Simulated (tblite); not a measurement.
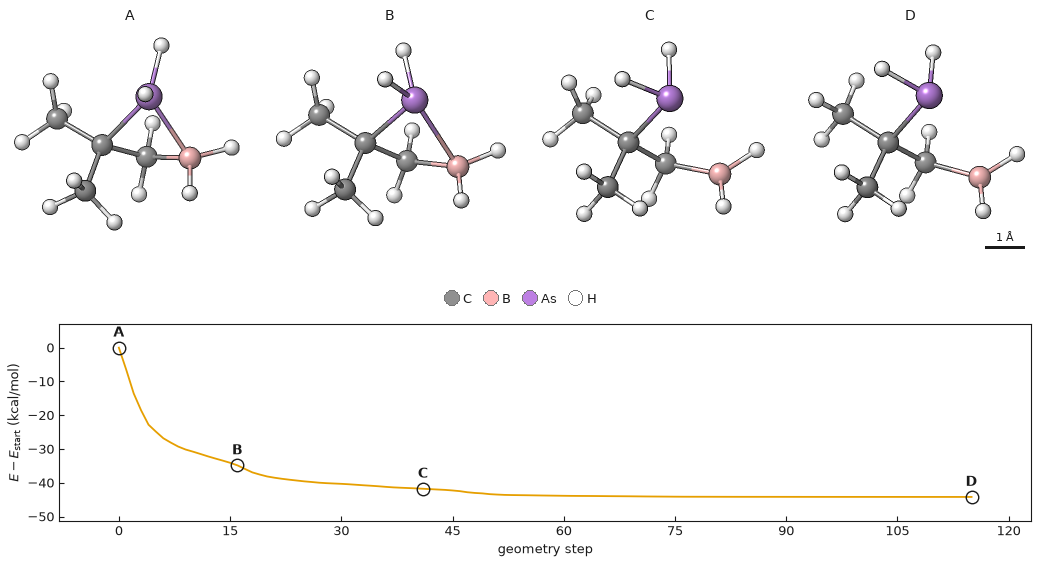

Frames of a relaxation of C₄H₁₂AsB, marked on the history of the run. Style: ball-and-stick. Shown at a tilt.

All numbers below come from GFN2-xTB geometry optimisation, gas phase in tblite 0.8.0. 

What happens along the run?

After 115 geometry steps the energy has fallen by 44.2 kcal/mol. The largest move after the best rigid fit is that of an H atom, 1.39 Å. Largest moves by element: H 1.39 Å, B 0.75 Å, As 0.46 Å, C 0.25 Å. Some distances before and after: As–B 2.039 → 3.004 Å, As–C 2.423 → 2.886 Å, As–C 1.958 → 2.014 Å, As–H 1.548 → 1.505 Å. Bonds break: As–B (2.04 → 3.00 Å). Among the angles between lasting bonds that change: H–As–H 116.9° → 88.7°, C–As–H 116.8° → 94.3°, C–As–H 116.7° → 94.7°. Groups turn about C–C by about 50°, C–C by about 30°. Cost: 1.2 s on 1 thread of Arm Neoverse N1 (shared host). From step 0 to 16: an H atom moves most (0.65 Å), energy −34.9 kcal/mol. From step 16 to 41: an H atom moves most (0.64 Å), energy −6.92 kcal/mol. From step 41 to 115: an H atom moves most (0.58 Å), energy −2.43 kcal/mol.
